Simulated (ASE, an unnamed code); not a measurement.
# Building 1/2<111> screw dislocation dipole in a Li-Ta solid solution (120 atoms)

The cell is an input for a DFT calculation. Recipe: bcc Li lattice (a = 3.4589 Å, the value set for the mixture), x, y, z along [11-2], [-110], [111], 4 x 5 x 1 period; two opposite 1/2<111> screw dislocations along z, half a cell apart on one glide plane, laid by the isotropic elastic field summed over images, cell tilted by half the Burgers vector; 30 of 120 Li sites given to Ta at random (lattice constant by Vegard's rule between Li and Ta); not relaxed, displaced by a Gaussian of 0.02 Å.

A script for it:

build.py (ASE 3.29.0):

```python
import numpy as np
from ase.build import bulk, make_supercell

u = bulk('Li', 'bcc', a=3.4589)
atoms = make_supercell(u, [[-4, -4, 8], [5, -5, 0], [1, 1, 1]])
atoms.set_cell(atoms.cell.cellpar(), scale_atoms=True)  # standard orientation
Lx, Ly = atoms.cell[0, 0], atoms.cell[1, 1]
be, bs, nu = 0, 2.9955, 0.33  # edge and screw parts of b (A), Poisson ratio
x1, x2, y0 = 9.023, 9.023 + Lx / 2, 11.008  # cores of +b and -b
def field(r):
    w = np.zeros((len(r), 3))
    for m in range(-8, 9):
        for n in range(-8, 9):
            for xc, s in ((x1, 1), (x2, -1)):
                x, y = r[:, 0] - xc - m * Lx, r[:, 1] - y0 - n * Ly; q = x * x + y * y; th = np.arctan2(y, x)
                w[:, 0] += s * be / (2 * np.pi) * (th + x * y / (2 * (1 - nu) * q))
                w[:, 1] -= s * be / (2 * np.pi) * ((1 - 2 * nu) / (4 * (1 - nu)) * np.log(q) + (x * x - y * y) / (4 * (1 - nu) * q))
                w[:, 2] += s * bs / (2 * np.pi) * th
    return w
c = field(np.array([[0.1, y0 + 0.3 * Ly, 0], [Lx + 0.1, y0 + 0.3 * Ly, 0], [0.1, y0 - 0.7 * Ly, 0]]))
r = atoms.positions
w = field(r) - np.outer(r[:, 0] / Lx, c[1] - c[0]) - np.outer(r[:, 1] / Ly, c[0] - c[2])  # make the sum periodic
tilt = -0.5 * np.array([be, 0, bs])  # the dipole's plastic strain
atoms.positions = r + w + np.outer(r[:, 1] / Ly, tilt)
atoms.cell[1] += tilt
rng = np.random.default_rng(1)
sites = rng.permutation([a.index for a in atoms if a.symbol == 'Li'])
new = ['Ta'] * 30
for k, e in zip(sites, new): atoms[k].symbol = e
atoms.rattle(0.02, seed=1)
atoms.wrap()
atoms.write('structure.xyz')
print(atoms.get_chemical_formula(), len(atoms), 'atoms; cell', atoms.cell.cellpar().round(3))
```

```console
$ python build.py
Li90Ta30 120 atoms; cell [33.89  24.504  2.995 93.504 90.    90.   ]
```

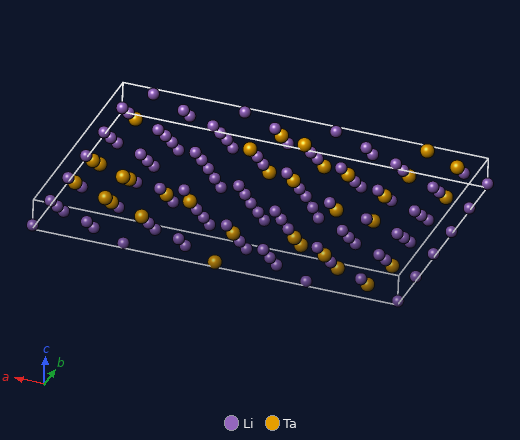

The cell, seen from a free direction (lithium purple, tantalum orange). Some periodic images of atoms are drawn too.

The cell holds 120 atoms: 90 Li and 30 Ta. Its edges and angles: a = 33.890 Å, b = 24.504 Å, c = 2.995 Å, α = 93.5°, β = 90.0°, γ = 90.0°. It derives from Li and Ta.

```xyz
120
Lattice="33.8902 0.0000 0.0000 0.0000 24.4581 -1.4977 0.0000 0.0000 2.9955" Properties=species:S:1:pos:R:3 pbc="T T T"
Li   29.6864    2.4336    0.3750
Li   32.4566    2.4632    1.2972
Li   25.4525   24.4430   -1.0059
Li   28.2369    0.0293    1.4187
Li   31.0597   24.4505    0.9653
Ta   29.6319    7.3340    0.1338
Ta   32.4790    7.3492    1.0396
Ta   25.4407    4.9097    0.5224
Ta   28.2596    4.8779    1.3520
Li   31.0471    4.8862    2.2601
Li   21.1675    2.4380    0.5816
Li   23.9885    2.4324    1.5334
Li   26.8075    2.4505    2.4861
Ta   16.9600   24.4542   -0.9899
Li   19.7542    0.0338    1.5217
Li   22.5807    0.0039    2.5469
Ta   29.6563   12.2413   -0.4310
Ta   32.4712   12.2063    0.6043
Li   25.4136    9.7950    0.6962
Ta   28.2603    9.7889    0.9929
Ta   31.0508    9.8082    1.8738
Li   21.1752    7.3472    0.8546
Ta   24.0281    7.3678    1.7324
Li   26.8017    7.3086    2.3680
Ta   16.9481    4.9092    0.7538
Li   19.7288    4.8855    1.7457
Li   22.5980    4.9068    2.6459
Li   12.7047    2.4495    0.5836
Li   15.5369    2.4483    1.6013
Li   18.3647    2.4483    2.6425
Li    8.4966    0.0037    0.4683
Li   11.2841    0.0086    1.4999
Li   14.1139    0.0010    2.5024
Li   29.6678   17.1116   -0.8082
Li   32.4861   17.1327    0.2141
Li   25.4210   14.6898    1.8946
Li   28.2366   14.6756    0.1899
Li   31.0722   14.6917    1.3483
Li   21.1885   12.2029    1.3685
Li   23.9732   12.2516   -0.4860
Li   26.8291   12.2137    1.2943
Li   16.9844    9.7461    1.1413
Li   19.8017    9.7901    2.0821
Ta   22.6108    9.7796    0.0381
Li   12.6841    7.3484    0.8252
Li   15.5207    7.3480    1.8732
Li   18.3732    7.3384   -0.0928
Ta    8.4705    4.9090    0.4636
Ta   11.3075    4.8943    1.6049
Li   14.1332    4.8963   -0.2765
Li    4.2302    2.3971    0.3864
Li    7.1041    2.4546    1.4224
Ta    9.8820    2.4434    2.5024
Li   33.8678   24.4478   -1.0824
Ta    2.8292   24.4523   -0.0504
Ta    5.6447    0.0198    2.4546
Li   29.6976   21.9744   -1.0013
Li   32.4963   22.0629    0.0185
Li   25.4186   19.5618   -1.0068
Li   28.2359   19.5802    0.0371
Ta   31.0407   19.5729    1.1091
Li   21.2071   17.1185    1.7455
Li   24.0169   17.1256   -0.1226
Li   26.8281   17.1439    1.0365
Ta   16.9830   14.6971    1.5602
Li   19.7366   14.6869   -0.4229
Li   22.6098   14.6957    0.6591
Li   12.7254   12.2178    1.4366
Li   15.5064   12.1938   -0.6823
Li   18.3393   12.2066    0.3828
Li    8.4661    9.7563    0.3035
Li   11.2851    9.7585    2.0000
Li   14.1332    9.7744    0.1237
Li    4.2390    7.3697    0.1147
Li    7.0915    7.3396    1.2447
Li    9.9335    7.3264   -0.4228
Li   33.8763    4.8875    0.2181
Li    2.8281    4.9048    1.2645
Li    5.6461    4.8669    2.2809
Ta    1.3986    2.4123    2.3515
Ta   21.1715   22.0062   -1.0536
Li   23.9776   21.9952   -0.0226
Li   26.8420   22.0035    1.0230
Li   16.9190   19.5596   -1.1658
Li   19.7136   19.6051   -0.1449
Li   22.5725   19.6076    0.9025
Ta   12.7173   17.1085    1.7951
Ta   15.5024   17.1366   -0.2817
Li   18.3600   17.1447    0.7193
Li    8.4776   14.6805    2.0275
Li   11.3136   14.7057   -0.2403
Li   14.1386   14.6573    0.5761
Li    4.2075   12.2538   -0.4139
Li    7.0885   12.2134    0.4475
Ta    9.8864   12.2474    0.6914
Li    0.0041    9.7835   -0.1525
Li    2.8017    9.7850    0.8477
Ta    5.6471    9.7930    1.8953
Li    1.4105    7.3316    2.0566
Li   12.7244   21.9932   -1.0355
Li   15.5742   21.9830   -0.0785
Ta   18.3397   22.0067    0.9669
Li    8.4729   19.5526   -0.9895
Ta   11.2847   19.5890   -0.0758
Li   14.1488   19.5533    0.9202
Li    4.2529   17.1339   -0.7986
Ta    7.0461   17.1033    0.0873
Li    9.8688   17.1263    0.9132
Li    0.0125   14.6939   -0.6007
Li    2.8481   14.6702    0.4164
Li    5.6573   14.6974    1.2719
Li    1.4098   12.2582    1.6030
Li    4.1956   21.9734   -1.0321
Li    7.0183   22.0040    0.0231
Li    9.8759   22.0187    0.9695
Li    0.0003   19.5631   -0.8775
Li    2.8336   19.5430    0.1341
Ta    5.6668   19.5626    1.0839
Ta    1.3980   17.1099    1.2484
Li    1.4081   22.0033    1.0108
```

Cost of the run (ASE, building the cell, Li3Ta, 120 atoms): 1 s of wall time on 1 thread of Intel Xeon at 2.80GHz (Skylake/Cascade Lake), shared host.

[Logs are printed without paths, hosts, clocks, repeated set-up lines and the standing remarks that a program may print on its own settings, such as how far it seeks lower states.]

[Hosts, paths, dates, database ids (printed as entryN), source tags and the programs' standing remarks are cut or masked in the printed files.]
